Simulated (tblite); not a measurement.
```xyz
8
charge 0, multiplicity 1
O     1.2984    1.0653   -0.9753
C     0.7566    0.2483   -0.2759
O     1.4279   -0.7542    0.2998
Si   -1.1074    0.1647    0.1802
F    -1.6390   -1.2145   -0.4524
H     2.3713   -0.7377    0.0602
H    -1.8507    1.2208   -0.4791
H    -1.2479    0.0168    1.6179
```

Describe the molecule in this file.

It has 8 atoms: 1 carbon, 3 hydrogen, 1 fluorine, 2 oxygen and 1 silicon (CH₃FO₂Si). Its SMILES string is `O=C(O)[SiH2]F`. It has no ring. Among its groups: carboxylic acid, Si–H bond. This geometry has C1 symmetry. Coordination: 1 C trigonal planar; 1 O bent; 1 Si tetrahedral.

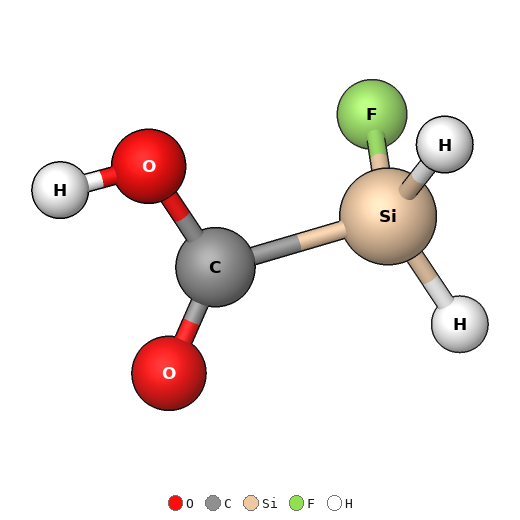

Source: calculation with tblite.

The GFN2-xTB harmonic vibrations run behind this (8 atoms in its input) took 0.13 s (wall time) on one thread of Arm Neoverse V1, with a peak memory of 0.18 GiB. The host was shared, so the time is rough.
